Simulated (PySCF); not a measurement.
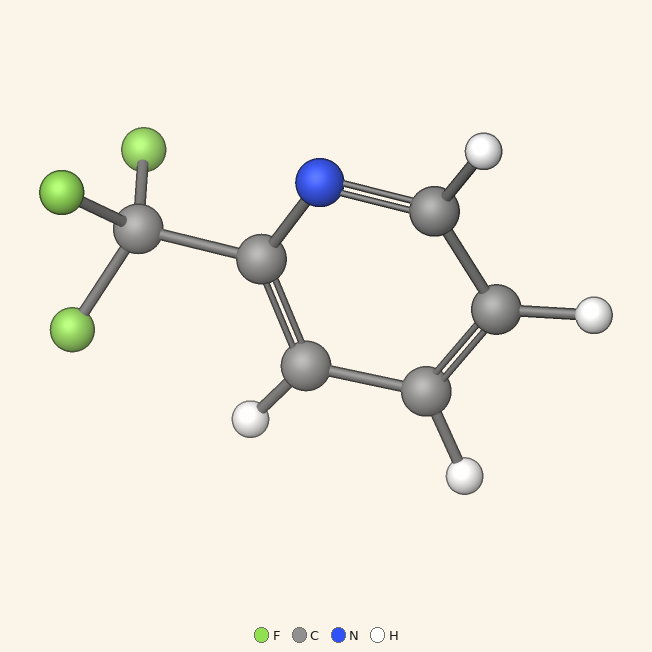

Geometry: a frame of a GFN2-xTB molecular-dynamics simulation, not a minimum. Method: PBE0/pcSseg-1, gas phase (PySCF 2.14.0).

Predict the main results.

The species is C₆H₄F₃N (`FC(F)(F)c1ccccn1`).
- dipole moment: 4.37 D
- HOMO energy (Kohn–Sham orbital): −8.27 eV
- LUMO energy (Kohn–Sham orbital): −1.77 eV
- HOMO–LUMO gap: 6.50 eV

Timing: the PBE0/pcSseg-1 NMR shielding run behind this (14 atoms in its input) took 84 s on one thread (processor not recorded).
